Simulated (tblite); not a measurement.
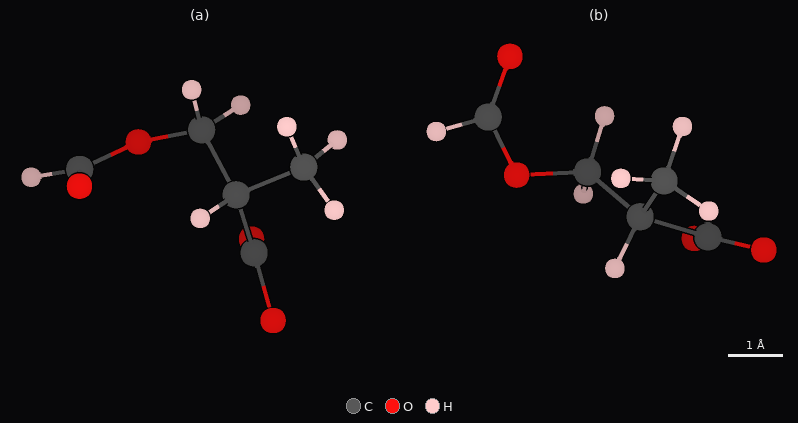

The structure of C5H7O4 (charge −1) before (left) and after (right) a relaxation, at one scale.

Style: ball-and-stick. Shown at a tilt.

Theory: GFN2-xTB geometry optimisation, gas phase (tblite 0.8.0). 

Q: What changed between the two?

A: The energy falls by 1.464 eV in 209 geometry steps. The largest move after the best rigid fit is that of an O atom, 2.56 Å. Largest moves by element: O 2.56 Å, H 2.10 Å, C 1.18 Å. Among the contacts that change: C–O 1.401 → 1.230 Å, C–C 1.477 → 1.626 Å, C–O 1.379 → 1.301 Å, C–O 1.263 → 1.203 Å. Among the angles between lasting bonds that change: O–C–O 122.5° → 130.5°, O–C–H 116.3° → 108.4°, C–C–C 105.2° → 112.9°. Among other motions, groups turn about C–C by about 105°, C–O by about 55°, C–C by about 40°.

Timing: the GFN2-xTB geometry optimisation behind this (16 atoms in its input) took 1.3 s of wall time on one thread of Arm Neoverse V1, with a peak memory of 0.18 GiB. The host was shared with other jobs, which can slow a run.
